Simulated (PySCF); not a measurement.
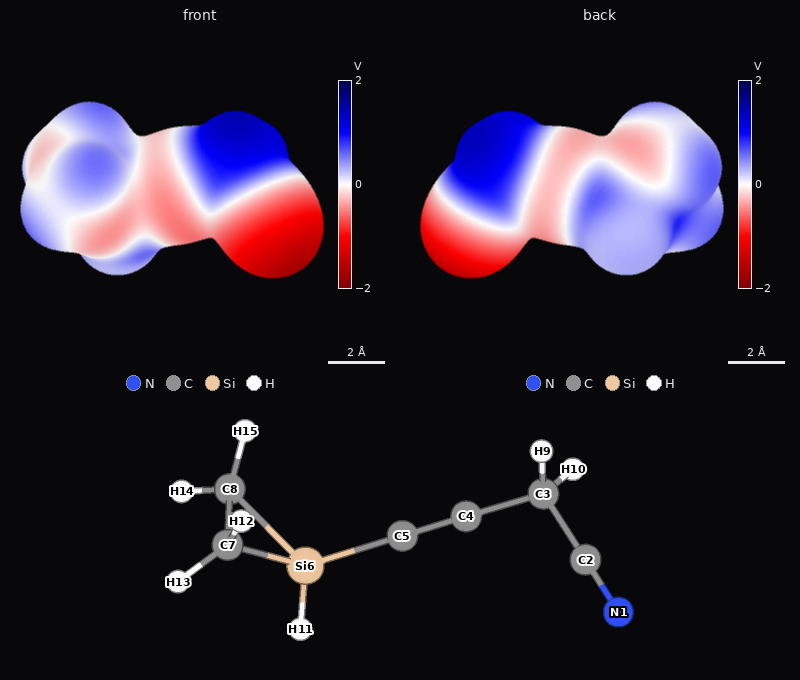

Figure. C6H7NSi (SMILES N#CCC#C[SiH]1CC1). The electrostatic potential painted on the density surface at 0.001 e/bohr³, seen from the front and from behind; red is negative and blue positive. The bare structure is drawn below in the same view.

Geometry: GFN2-xTB.

The calculation used PBE0/pcSseg-1, SCF density, gas phase, non-relativistic in PySCF 2.14.0.

```json
{"atom": "N", "x (Å)": "-4.2612", "y (Å)": "1.6932", "z (Å)": "0.5608"}
{"atom": "C", "x (Å)": "-3.6969", "y (Å)": "0.7472", "z (Å)": "0.2589"}
{"atom": "C", "x (Å)": "-2.9709", "y (Å)": "-0.4421", "z (Å)": "-0.1266"}
{"atom": "C", "x (Å)": "-1.5796", "y (Å)": "-0.1077", "z (Å)": "-0.3841"}
{"atom": "C", "x (Å)": "-0.4286", "y (Å)": "0.1848", "z (Å)": "-0.5849"}
{"atom": "Si", "x (Å)": "1.3224", "y (Å)": "0.6301", "z (Å)": "-0.9143"}
{"atom": "C", "x (Å)": "2.5618", "y (Å)": "0.2321", "z (Å)": "0.4464"}
{"atom": "C", "x (Å)": "2.5793", "y (Å)": "-0.7607", "z (Å)": "-0.7267"}
{"atom": "H", "x (Å)": "-3.0363", "y (Å)": "-1.1768", "z (Å)": "0.6837"}
{"atom": "H", "x (Å)": "-3.4310", "y (Å)": "-0.8637", "z (Å)": "-1.0274"}
{"atom": "H", "x (Å)": "1.5310", "y (Å)": "1.7244", "z (Å)": "-1.8439"}
{"atom": "H", "x (Å)": "2.2261", "y (Å)": "-0.1616", "z (Å)": "1.3954"}
{"atom": "H", "x (Å)": "3.4489", "y (Å)": "0.8388", "z (Å)": "0.5629"}
{"atom": "H", "x (Å)": "3.4779", "y (Å)": "-0.7641", "z (Å)": "-1.3275"}
{"atom": "H", "x (Å)": "2.2526", "y (Å)": "-1.7660", "z (Å)": "-0.5003"}
```

Q: Which sites attract a positive test charge, and which a negative one?

A: A positive charge is drawn to the negative regions and a negative charge to the positive ones. The most negative region (about −1.6 V) lies over N1, the most positive (about +1.4 V) over H9 and H10. N1 is a likely acceptor of a hydrogen bond.

Q: How polar is the molecule by this calculation?

A: Its dipole moment is 3.60 D.

Run time: the PBE0/pcSseg-1 NMR shielding run behind this (15 atoms in its input) took 45 s on one thread (processor not recorded).
